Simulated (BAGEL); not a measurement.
# HO2 (hydroperoxy): NEVPT2(13,9)/6-31G(d) (density fitting with cc-pvqz-jkfit, spherical functions)

What is the vertical electron affinity of HO2 (hydroperoxy) at NEVPT2(13,9)/6-31G* (density fitting with cc-pvqz-jkfit, spherical functions)? 

The results are computed with BAGEL 1.2.2.

2 further runs of the same task are left out: 2 set aside as unsound or not needed. Runs told in other sessions of the task aren't counted.

**1. Starting point**

HO2 has 3 atoms, charge 0, and is taken as a doublet. SMILES: `[O]O`. Geometry: relaxed at PBE0-D4/def2-TZVP.

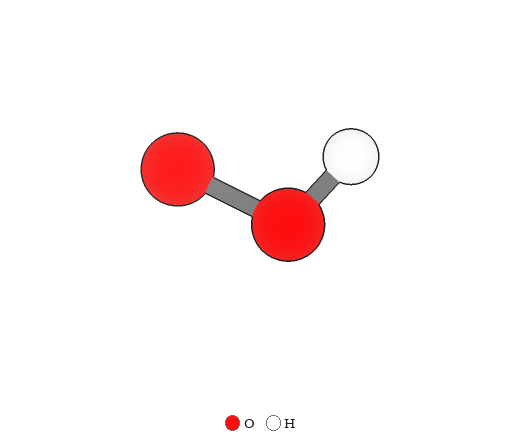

Viewed from a chosen angle; oxygen red, hydrogen white.

**2. A single-point energy at NEVPT2(13,9)/6-31G(d) (density fitting with cc-pvqz-jkfit, spherical functions)**

job.json reads:

```json
{ "bagel": [

{
  "title": "molecule",
  "basis": "6-31gs.json",
  "df_basis": "cc-pvqz-jkfit",
  "angstrom": true,
  "geometry": [
    { "atom": "O", "xyz": [      -0.355150,       0.941950,      -0.088650 ] },
    { "atom": "O", "xyz": [      -0.244540,      -0.359400,      -0.172440 ] },
    { "atom": "H", "xyz": [       0.599690,      -0.582550,       0.261090 ] }
  ]
},

{
  "title": "hf",
  "charge": 1
},

{
  "title": "casscf",
  "nstate": 1,
  "nact": 9,
  "nclosed": 2,
  "nspin": 1,
  "maxiter": 200,
  "natocc": true
},

{
  "title": "nevpt2",
  "nstate": 1,
  "nact": 9,
  "nclosed": 2,
  "nspin": 1,
  "maxiter": 200,
  "natocc": true,
  "ncore": 2
},

{
  "title": "print",
  "file": "orbitals.molden",
  "orbitals": true
}

]}
```

The basis set 6-31G* is read from a file made from the Basis Set Exchange's data (not shown).

The run is started by

```
$ BAGEL_NUM_THREADS=1 BAGEL job.json > job.out
```

The program printed:

```text
* using 1 threads per process

  ===============================================================
  ===============================================================

  *** Geometry ***

  { "atom" : "O", "xyz" : [     -0.671136,      1.780028,     -0.167524 ] },
  { "atom" : "O", "xyz" : [     -0.462114,     -0.679168,     -0.325864 ] },
  { "atom" : "H", "xyz" : [      1.133250,     -1.100860,      0.493389 ] },

  Number of auxiliary basis functions:      263

  Since a DF basis is specified, we compute 2- and 3-index integrals:
    o Being stored without compression. Storage requirement is 0.002 GB

  Number of basis functions:       30
  Number of electrons      :       17

    * METHOD: MOLECULE                             0.04

  *** RHF ***

  === Nuclear Repulsion ===
    32.5305569058

      * DIIS with orbital gradients will be used.

  === RHF iteration (6-31gs.json) ===
      0       -149.65598525          0.02575176           0.00
      1       -149.69044445          0.01161711           0.00
      2       -149.69549263          0.00698698           0.00
      3       -149.69871790          0.00211018           0.00
      4       -149.69936601          0.00112015           0.00
      5       -149.69977622          0.00058499           0.00
[... 9 lines of this table left out ...]
     15       -149.69991070          0.00000001           0.00
     16       -149.69991070          0.00000001           0.00
    * SCF iteration converged.

    * Permanent dipole moment:
           (   -0.750607,     0.314429,    -0.372630) a.u.

    * METHOD: HF                                   0.08

  ---------------------------
      CASSCF calculation
  ---------------------------

    * nstate   :      1
    * nclosed  :      2
    * nact     :      9
    * nvirt    :     19
  === CASSCF iteration (6-31gs.json) ===

    * Using the second-order algorithm

      0  0      -150.18341778     4.85e-02      0.06

      1  0      -150.24306235     4.66e-03      0.07

      2  0      -150.25141827     1.72e-03      0.06

[... 25 lines of this table left out ...]

     16  0      -150.25160517     9.28e-09      0.06

    * Second-order optimization converged. *

     guess   0:   closed 111111...            open ......1..

  === FCI iteration ===

      0  0      -150.15496672     8.23e-03      0.00
      1  0      -150.24030010     2.89e-03      0.00
      2  0      -150.25009090     1.05e-03      0.00
      3  0      -150.25138003     3.50e-04      0.00
      4  0      -150.25156889     1.41e-04      0.00
      5  0      -150.25159981     5.68e-05      0.00
[... 12 lines of this table left out ...]
     18  0      -150.25160517     1.33e-10      0.00
     19  0 *    -150.25160517     4.96e-11      0.00

     * ci vector, state   0, <S^2> = 0.7500
       222222a..    -0.9749718993
       22222.a2.    -0.1131529104
       222a2b2a.    -0.1006695082
       2222.2a.2    -0.0978303950
       222a2a2b.    -0.0833526577

    * METHOD: CASSCF                               1.09

    * freezing 2 orbitals

  === DF-NEVPT2 calculation ===

    * 3-index integral transformation done
    * assembly done

      NEVPT2 correlation energy:   -0.2275200502      0.02

          (+0)      0.0000000000
          (+0)'     0.0000000000
          (+1)      0.0000000000
          (+1)'     0.0000000000
          (+2)      0.0000000000
          (-1)      0.0000000000
          (-1)'    -0.1026388833
          (-2)     -0.1248811669

      NEVPT2 total energy:       -150.4791252169

    * METHOD: NEVPT2                              20.33

    * METHOD: PRINT                                0.00

  ===============================================================
```

It took 22 s on 1 thread of Arm Neoverse V1, shared host; peak memory 1.2 GiB.

**3. The singlet anion, same level**

nevpt2.json reads:

```json
{ "bagel" : [

{
  "title" : "molecule",
  "basis" : "6-31gs.json",
  "df_basis" : "cc-pvqz-jkfit",
  "angstrom" : "true",
  "geometry" : [
    { "atom" : "O", "xyz" : [   -0.355150,    0.941950,   -0.088650 ] },
    { "atom" : "O", "xyz" : [   -0.244540,   -0.359400,   -0.172440 ] },
    { "atom" : "H", "xyz" : [    0.599690,   -0.582550,    0.261090 ] }
  ]
},
{ "title" : "hf", "charge" : -1 },
{ "title" : "nevpt2", "nstate" : 1, "nact" : 9, "nclosed" : 2, "charge" : -1, "maxiter" : 200, "natocc" : "true", "ncore" : 2 },
{ "title" : "print", "file" : "orbitals.molden", "orbitals" : "true" }

]}
```

The basis set 6-31G* is read from a file made from the Basis Set Exchange's data (not shown).

The run is started by

```
$ BAGEL_NUM_THREADS=1 BAGEL nevpt2.json > nevpt2.out
```

The program printed:

```text
* using 1 threads per process

  ===============================================================
  ===============================================================

  *** Geometry ***

  { "atom" : "O", "xyz" : [     -0.671136,      1.780028,     -0.167524 ] },
  { "atom" : "O", "xyz" : [     -0.462114,     -0.679168,     -0.325864 ] },
  { "atom" : "H", "xyz" : [      1.133250,     -1.100860,      0.493389 ] },

  Number of auxiliary basis functions:      263

  Since a DF basis is specified, we compute 2- and 3-index integrals:
    o Being stored without compression. Storage requirement is 0.002 GB

  Number of basis functions:       30
  Number of electrons      :       17

    * METHOD: MOLECULE                             0.04

  *** RHF ***

  === Nuclear Repulsion ===
    32.5305569058

      * DIIS with orbital gradients will be used.

  === RHF iteration (6-31gs.json) ===
      0       -149.92952520          0.04272387           0.00
      1       -150.06383773          0.02141235           0.00
      2       -150.10359200          0.00257906           0.00
      3       -150.10433131          0.00072506           0.00
      4       -150.10441376          0.00022788           0.00
      5       -150.10442088          0.00010403           0.00
      6       -150.10442203          0.00002659           0.00
      7       -150.10442213          0.00000533           0.00
      8       -150.10442214          0.00000210           0.00
      9       -150.10442214          0.00000074           0.00
     10       -150.10442214          0.00000016           0.00
     11       -150.10442214          0.00000006           0.00
     12       -150.10442214          0.00000002           0.00
     13       -150.10442214          0.00000001           0.00
     14       -150.10442214          0.00000000           0.00
    * SCF iteration converged.

    * Permanent dipole moment:
           (   -0.627560,     0.820362,    -0.249934) a.u.

    * METHOD: HF                                   0.08

    * freezing 2 orbitals
  ---------------------------
      CASSCF calculation
  ---------------------------

    * nstate   :      1
    * nclosed  :      2
    * nact     :      9
    * nvirt    :     19
  === CASSCF iteration (6-31gs.json) ===

    * Using the second-order algorithm

      0  0      -150.13034659     5.81e-03      0.02

      1  0      -150.17004583     2.87e-03      0.05

      2  0      -150.17084995     5.80e-04      0.05

      3  0      -150.17088914     2.44e-04      0.05

      4  0      -150.17089474     1.15e-04      0.05

      5  0      -150.17089576     5.57e-05      0.05

      6  0      -150.17089597     2.72e-05      0.05

      7  0      -150.17089601     1.33e-05      0.05

      8  0      -150.17089602     6.54e-06      0.05

      9  0      -150.17089602     3.21e-06      0.05

     10  0      -150.17089602     1.58e-06      0.05

     11  0      -150.17089602     7.79e-07      0.05

     12  0      -150.17089602     3.84e-07      0.05

     13  0      -150.17089602     1.89e-07      0.05

     14  0      -150.17089602     9.35e-08      0.05

     15  0      -150.17089602     4.61e-08      0.05

     16  0      -150.17089602     2.28e-08      0.05

     17  0      -150.17089602     1.13e-08      0.04

     18  0      -150.17089602     5.55e-09      0.05

    * Second-order optimization converged. *

     guess   0:   closed 1111111..            open .........

  === FCI iteration ===

      0  0      -150.10325182     1.06e-02      0.00
      1  0      -150.16592785     2.94e-03      0.00
      2  0      -150.17057445     7.63e-04      0.00
      3  0      -150.17087215     2.08e-04      0.00
      4  0      -150.17089364     6.03e-05      0.00
      5  0      -150.17089570     2.24e-05      0.00
      6  0      -150.17089597     9.16e-06      0.00
      7  0      -150.17089602     3.23e-06      0.00
      8  0      -150.17089602     1.05e-06      0.00
      9  0      -150.17089602     3.07e-07      0.00
     10  0      -150.17089602     1.03e-07      0.00
     11  0      -150.17089602     3.45e-08      0.00
     12  0      -150.17089602     1.12e-08      0.00
     13  0      -150.17089602     3.83e-09      0.00
     14  0      -150.17089602     1.39e-09      0.00
     15  0      -150.17089602     4.31e-10      0.00
     16  0      -150.17089602     1.24e-10      0.00
     17  0 *    -150.17089602     3.68e-11      0.00

     * ci vector, state   0, <S^2> = -0.0000
       2222222..    -0.9833853049
       222222.2.     0.1085415977
       22222.2.2     0.0953517595

  === DF-NEVPT2 calculation ===

    * 3-index integral transformation done
    * assembly done

      NEVPT2 correlation energy:   -0.2594240077      0.02

          (+0)      0.0000000000
          (+0)'     0.0000000000
          (+1)      0.0000000000
          (+1)'     0.0000000000
          (+2)      0.0000000000
          (-1)      0.0000000000
          (-1)'    -0.0923281451
          (-2)     -0.1670958627

      NEVPT2 total energy:       -150.4303200319

    * METHOD: NEVPT2                              20.83

    * METHOD: PRINT                                0.00

  ===============================================================
```

It took 21 s on 1 thread of Arm Neoverse V1, shared host; peak memory 1.1 GiB.

**4. Results**

At NEVPT2(13,9)/6-31G* (density fitting with cc-pvqz-jkfit, spherical functions), 2 core orbitals frozen:

| quantity | value |
| --- | --- |
| doublet HO2: total energy | -150.47913 Eh |
| singlet anion: total energy | -150.43032 Eh |
| vertical electron affinity (to the singlet anion) | -1.328 eV |

**Reading.** The anion lies 1.33 eV (31 kcal/mol) above the neutral: the electron isn't bound at this level, and such a value depends on the basis. Without diffuse functions anions come out too high.
